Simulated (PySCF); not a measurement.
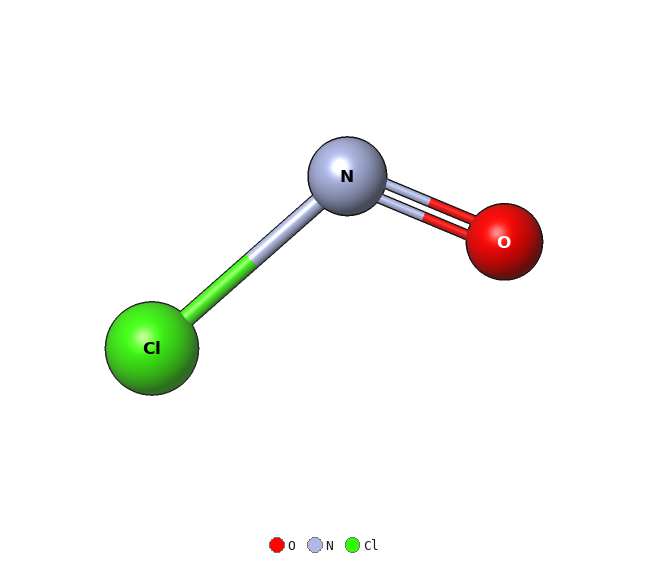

All atoms lie in one plane, which faces the viewer. Computed geometry: GFN2-xTB optimisation. No frequency run is at hand to confirm it as a minimum.

Q: Which symmetry elements does this geometry have?

A: It has 1 mirror plane, so the point group is Cs. The group has 2 operations. The geometry is achiral, and symmetry allows a dipole moment.

Timing: the TDDFT wB97X-D/def2-SVPD run behind this (3 atoms in its input) took 2.3 s on one thread (processor not recorded).
